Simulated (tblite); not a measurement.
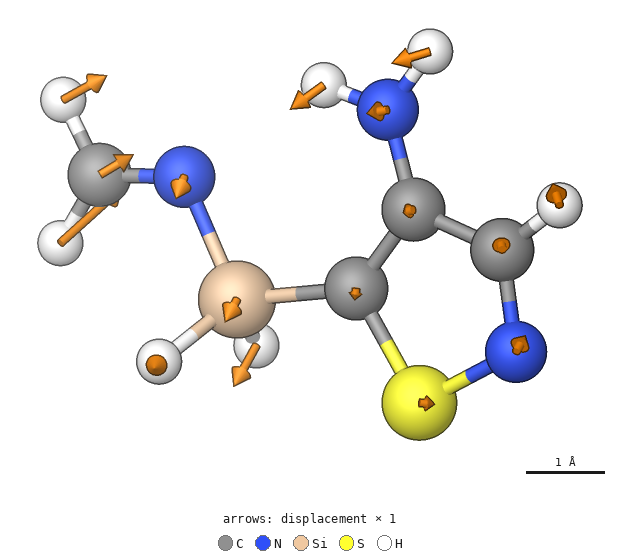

A relaxation of C4H7N3SSi. The starting structure is drawn; orange arrows show the displacements, at their true length. The two geometries are superimposed by the best rigid fit.

Style: ball-and-stick. Shown at a tilt.

All numbers below come from tblite, GFN2-xTB geometry optimisation, gas phase. 

Q: Which element moves most?

A: Hydrogen: up to 1.23 Å, against 0.53 Å for carbon.

Q: What happened in the run?

A: The energy falls by 9.45 kcal/mol in 149 geometry steps. The atom that moves furthest after the best rigid fit is an H atom (1.23 Å). Largest moves by element: H 1.23 Å, C 0.53 Å, N 0.41 Å, Si 0.41 Å, S 0.22 Å. Some distances before and after: C–N 1.300 → 1.247 Å, C–N 1.339 → 1.377 Å, C–N 1.334 → 1.304 Å, N–S 1.659 → 1.630 Å. Among the angles between lasting bonds that change: C–N–Si 114.9° → 132.7°, N–Si–H 108.2° → 117.8°, C–N–H 123.9° → 115.1°. Among other motions, torsion angles change about N–Si by about 50°.

Run time: the GFN2-xTB geometry optimisation behind this (16 atoms in its input) took 2.4 s on one thread of Intel Xeon at 2.7 GHz, with a peak memory of 0.18 GiB. The host was shared with other jobs, which can slow a run.
